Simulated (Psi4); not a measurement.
**Single-point calculation of TaClF$_{4}$**

- system: TaClF$_{4}$
- method: MP2/def2-SVPD, RHF, core potentials def2 (Psi4 1.11)

The geometry comes from this level: PBE0-D4/def2-TZVP.

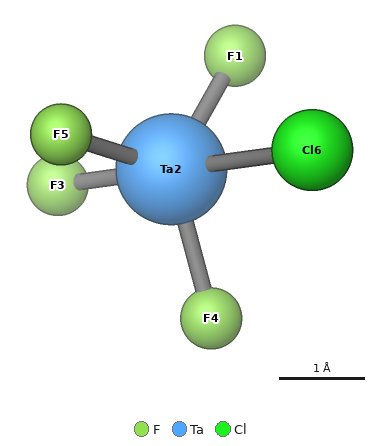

*The structure (ball-and-stick view, seen at a tilt; atoms are numbered from 1 in the order of the input). Sticks mark near contacts.*

Bond lengths as drawn: Cl–Ta 2.32 Å and F–Ta 1.84 to 1.87 Å.

Input (run.py)
```python
import psi4

psi4.set_memory(1600000000)
psi4.set_num_threads(1)
psi4.core.set_output_file('clf4ta.out', False)

m = psi4.geometry("""
0 1
F     -1.519000    -0.020400    -1.047800
Ta    -0.021400    -0.043200     0.029300
F     -0.955700    -1.124000     1.242600
F      1.228600    -1.388300    -0.149500
F      0.174400     1.222500     1.356600
Cl     1.135100     1.289300    -1.477500
symmetry c1
""")

psi4.set_options({
    'basis': 'def2-SVPD',
    'scf_type': 'df',
    'num_frozen_docc': 9,
    'scf_initial_accelerator': 'none',
})

e_tot = psi4.energy('mp2')
print('E =', round(e_tot, 9))
for k, v in sorted(psi4.core.scalar_variables().items()):
    print(f'{k:45s} {v:18.10f}')
```

Run on 1 thread of Intel Xeon (Granite Rapids), 64 GiB of memory available, shared host.

Run as:
```bash
python run.py
```

Log
```
=> Loading Basis Set <=

    Name: DEF2-SVPD
    Role: ORBITAL
    Keyword: BASIS

    !!!  WARNING: ECP capability is in beta. Please check occupations closely.  !!!

         ---------------------------------------------------------
                                   SCF
                              RHF Reference
                        1 Threads,   1525 MiB Core
         ---------------------------------------------------------

  ==> Geometry <==

    Molecular point group: c1
    Full point group: C1

    Geometry (in Angstrom), charge = 0, multiplicity = 1:

       Center              X                  Y                   Z               Mass
    ------------   -----------------  -----------------  -----------------  -----------------
         F           -1.571962366747    -0.062798893388    -0.980207896276    18.998403162730
         TA          -0.074362366747    -0.085598893388     0.096892103724   180.947995800000
         F           -1.008662366747    -1.166398893388     1.310192103724    18.998403162730
         F            1.175637633253    -1.430698893388    -0.081907896276    18.998403162730
         F            0.121437633253     1.180101106612     1.424192103724    18.998403162730
         CL           1.082137633253     1.246901106612    -1.409907896276    34.968852682000

  Running in c1 symmetry.

  Rotational constants: A =      0.08694  B =      0.04882  C =      0.04876 [cm^-1]
  Rotational constants: A =   2606.50718  B =   1463.53943  C =   1461.78756 [MHz]
  Nuclear repulsion =  374.238082570952088

  Charge       = 0
  Multiplicity = 1
  Electrons    = 66
  Nalpha       = 33
  Nbeta        = 33

  ==> Algorithm <==

  SCF Algorithm Type is DF.
  DIIS enabled.
  MOM disabled.
  Fractional occupation disabled.
  Guess Type is SAD.
  Energy threshold   = 1.00e-08
  Density threshold  = 1.00e-08
  Integral threshold = 1.00e-12

  ==> Primary Basis <==

  Basis Set: DEF2-SVPD
    Blend: DEF2-SVPD
    Number of shells: 60
    Number of basis functions: 154
    Number of Cartesian functions: 169
    Spherical Harmonics?: true
    Max angular momentum: 3

  Core potential: DEF2-SVPD
    Number of shells: 4
    Number of ECP primitives: 10
    Number of ECP core electrons: 60
    Max angular momentum: 3

   => Loading Basis Set <=

    Name: (DEF2-SVPD AUX)
    Role: JKFIT
    Keyword: DF_BASIS_SCF

  ==> Integral Setup <==

  DFHelper Memory: AOs need 0.125 GiB; user supplied 1.118 GiB.
  SCF_SUBTYPE=INCORE selected. In-core MEM_DF algorithm will be used.
  Using in-core AOs.

  ==> MemDFJK: Density-Fitted J/K Matrices <==

    J tasked:                   Yes
    K tasked:                   Yes
    wK tasked:                   No
    Memory [MiB]:              1144
    Algorithm:                 Core
    Schwarz Cutoff:           1E-12
    Mask sparsity (%):       1.7963
    Fitting Condition:        1E-10

   => Auxiliary Basis Set <=

  Basis Set: (DEF2-SVPD AUX)
    Blend: DEF2-UNIVERSAL-JKFIT
    Number of shells: 183
    Number of basis functions: 663
    Number of Cartesian functions: 868
    Spherical Harmonics?: true
    Max angular momentum: 6

  Minimum eigenvalue in the overlap matrix is 9.2322899819E-04.
  Reciprocal condition number of the overlap matrix is 1.2469500669E-04.
    Using symmetric orthogonalization.

  ==> Pre-Iterations <==

  SCF Guess: Superposition of Atomic Densities via on-the-fly atomic UHF (no occupation information).

   -------------------------
    Irrep   Nso     Nmo
   -------------------------
     A        154     154
   -------------------------
    Total     154     154
   -------------------------

  ==> Iterations <==

                           Total Energy        Delta E     RMS |[F,P]|

   @DF-RHF iter SAD:  -911.42602742490965   -9.11426e+02   0.00000e+00
   @DF-RHF iter   1:  -913.14524199343020   -1.71921e+00   6.22537e-03 DIIS
   @DF-RHF iter   2:  -913.24323594412249   -9.79940e-02   5.63140e-03 DIIS
   @DF-RHF iter   3:  -913.51478880628781   -2.71553e-01   3.86662e-04 DIIS
   @DF-RHF iter   4:  -913.51829070105509   -3.50189e-03   1.01332e-04 DIIS
   @DF-RHF iter   5:  -913.51867684052843   -3.86139e-04   3.50667e-05 DIIS
   @DF-RHF iter   6:  -913.51872658818127   -4.97477e-05   9.44329e-06 DIIS
   @DF-RHF iter   7:  -913.51872940077214   -2.81259e-06   3.62302e-06 DIIS
   @DF-RHF iter   8:  -913.51872973247623   -3.31704e-07   1.31419e-06 DIIS
   @DF-RHF iter   9:  -913.51872978154609   -4.90699e-08   4.24368e-07 DIIS
   @DF-RHF iter  10:  -913.51872978811116   -6.56507e-09   1.42599e-07 DIIS
   @DF-RHF iter  11:  -913.51872978908148   -9.70317e-10   4.08060e-08 DIIS
   @DF-RHF iter  12:  -913.51872978914275   -6.12772e-11   1.16140e-08 DIIS
   @DF-RHF iter  13:  -913.51872978915117   -8.41283e-12   3.39490e-09 DIIS
  Energy and wave function converged.

  ==> Post-Iterations <==

    Orbital Energies [Eh]
    ---------------------

    Doubly Occupied:

       1A   -104.819027     2A    -26.350368     3A    -26.349952
       4A    -26.349884     5A    -26.316409     6A    -10.580969
       7A     -8.055044     8A     -8.053329     9A     -8.053326
      10A     -3.406214    11A     -1.998867    12A     -1.998857
      13A     -1.980756    14A     -1.610167    15A     -1.567312
      16A     -1.566896    17A     -1.553012    18A     -1.103375
      19A     -0.770498    20A     -0.763719    21A     -0.763550
      22A     -0.746618    23A     -0.746605    24A     -0.726547
      25A     -0.706082    26A     -0.703913    27A     -0.697320
      28A     -0.697306    29A     -0.662953    30A     -0.662805
      31A     -0.541861    32A     -0.495358    33A     -0.495291

    Virtual:

      34A      0.012499    35A      0.012623    36A      0.049907
      37A      0.070695    38A      0.070876    39A      0.092059
      40A      0.098624    41A      0.098627    42A      0.118773
      43A      0.159742    44A      0.159799    45A      0.192244
      46A      0.194278    47A      0.194389    48A      0.212800
      49A      0.227416    50A      0.262212    51A      0.262288
      52A      0.266733    53A      0.291424    54A      0.291559
      55A      0.309166    56A      0.322024    57A      0.327748
      58A      0.327805    59A      0.359059    60A      0.359106
      61A      0.379086    62A      0.380240    63A      0.380332
      64A      0.404543    65A      0.416395    66A      0.416710
      67A      0.463265    68A      0.474687    69A      0.474991
      70A      0.535523    71A      0.535569    72A      0.536192
      73A      0.545680    74A      0.611556    75A      0.620740
      76A      0.621125    77A      0.698819    78A      0.698873
      79A      0.707152    80A      0.784357    81A      0.784892
      82A      0.843289    83A      0.861101    84A      0.872815
      85A      0.873408    86A      0.901150    87A      0.901748
      88A      0.954728    89A      0.955289    90A      0.960168
      91A      0.974085    92A      1.037310    93A      1.037344
      94A      1.055835    95A      1.062352    96A      1.069263
      97A      1.069499    98A      1.160490    99A      1.169030
     100A      1.169125   101A      1.220983   102A      1.221456
     103A      1.242819   104A      1.243015   105A      1.323724
     106A      1.370202   107A      1.370372   108A      1.412865
     109A      1.429251   110A      1.429926   111A      1.468713
     112A      1.596034   113A      1.693939   114A      1.729967
     115A      1.730591   116A      1.797988   117A      1.838796
     118A      1.838922   119A      1.869702   120A      1.871136
     121A      1.878011   122A      1.946903   123A      1.999924
     124A      1.999986   125A      2.088184   126A      2.155768
     127A      2.155955   128A      2.158720   129A      2.447171
     130A      2.685218   131A      2.689827   132A      2.851293
     133A      3.650611   134A      3.675821   135A      3.676031
     136A      3.699207   137A      3.699229   138A      3.716594
     139A      3.716961   140A      3.729138   141A      3.729566
     142A      3.749604   143A      3.766180   144A      3.766545
     145A      3.786626   146A      3.803194   147A      3.803309
     148A      3.809326   149A      3.912325   150A      3.913822
     151A      3.955993   152A      4.080604   153A     71.056257
     154A    643.583272

    Final Occupation by Irrep:
              A
    DOCC [    33 ]
    NA   [    33 ]
    NB   [    33 ]

  @DF-RHF Final Energy:  -913.51872978915117

   => Energetics <=

    Nuclear Repulsion Energy =            374.2380825709520877
    One-Electron Energy =               -2031.7252442808601245
    Two-Electron Energy =                 743.9684319207567569
    Total Energy =                       -913.5187297891511662

Computation Completed

Properties will be evaluated at   0.000000,   0.000000,   0.000000 [a0]

Properties computed using the SCF density matrix

 Multipole Moments:

 ------------------------------------------------------------------------------------
     Multipole            Electronic (a.u.)      Nuclear  (a.u.)        Total (a.u.)
 ------------------------------------------------------------------------------------

 L = 1.  Multiply by 2.5417464519 to convert [e a0] to [Debye]
 Dipole X            :        -11.0673785           11.1072126            0.0398341
 Dipole Y            :        -12.7386392           12.7865919            0.0479527
 Dipole Z            :         14.4215088          -14.4723185           -0.0508097
 Magnitude           :                                                    0.0804229

 ------------------------------------------------------------------------------------

	total time  =          2 seconds =       0.03 minutes

  //>>>>>>>>>>>>>>>>>>>>>>>>>>>>>>>>>>>//
  //               DFMP2               //
  //<<<<<<<<<<<<<<<<<<<<<<<<<<<<<<<<<<<//

   => Loading Basis Set <=

    Name: (DEF2-SVPD AUX)
    Role: RIFIT
    Keyword: DF_BASIS_MP2

	 --------------------------------------------------------
	                          DF-MP2
	      2nd-Order Density-Fitted Moller-Plesset Theory
	              RMP2 Wavefunction,   1 Threads

	 --------------------------------------------------------

   => Auxiliary Basis Set <=

  Basis Set: (DEF2-SVPD AUX)
    Blend: DEF2-SVPD-RI
    Number of shells: 139
    Number of basis functions: 483
    Number of Cartesian functions: 593
    Spherical Harmonics?: true
    Max angular momentum: 5

	 --------------------------------------------------------
	                 NBF =   154, NAUX =   483
	 --------------------------------------------------------
	   CLASS    FOCC     OCC    AOCC    AVIR     VIR    FVIR
	   PAIRS       9      33      24     121     121       0
	 --------------------------------------------------------

	-----------------------------------------------------------
	 ==================> DF-MP2 Energies <====================
	-----------------------------------------------------------
	 Reference Energy          =    -913.5187297891511662 [Eh]
	 Singles Energy            =      -0.0000000000000000 [Eh]
	 Same-Spin Energy          =      -0.3650192953135818 [Eh]
	 Opposite-Spin Energy      =      -0.8774481990349776 [Eh]
	 Correlation Energy        =      -1.2424674943485594 [Eh]
	 Total Energy              =    -914.7611972834997687 [Eh]
	-----------------------------------------------------------
	 ================> DF-SCS-MP2 Energies <==================
	-----------------------------------------------------------
	 SCS Same-Spin Scale       =       0.3333333333333333 [-]
	 SCS Opposite-Spin Scale   =       1.2000000000000000 [-]
	 SCS Same-Spin Energy      =      -0.1216730984378606 [Eh]
	 SCS Opposite-Spin Energy  =      -1.0529378388419730 [Eh]
	 SCS Correlation Energy    =      -1.1746109372798337 [Eh]
	 SCS Total Energy          =    -914.6933407264309608 [Eh]
	-----------------------------------------------------------

	total time  =          0 seconds =       0.00 minutes
```

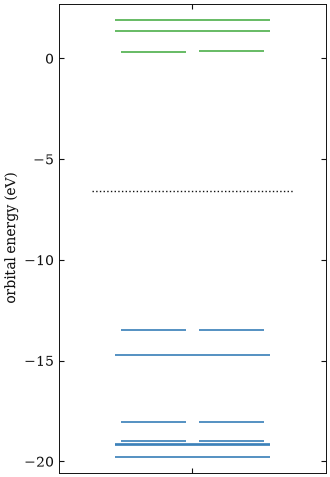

*Orbital energies near the frontier (SCF reference); the dotted line parts filled from empty levels, and levels within 0.02 eV of each other stand side by side.*

Highest filled −13.48 eV, lowest empty 0.34 eV, 13.82 eV apart.

Summary

| quantity | value |
| --- | --- |
| outcome | converged |
| total energy | −914.761197 hartree |
| SCF energy | −913.518730 hartree |
| MP2 energy | −914.761197 hartree |
| correlation energy | −1.242467 hartree |
| basis functions | 154 |
| HOMO of the SCF reference | −13.48 eV |
| LUMO of the SCF reference | 0.34 eV |
| wall time | 3.6 s |
| peak memory | 0.34 GiB |
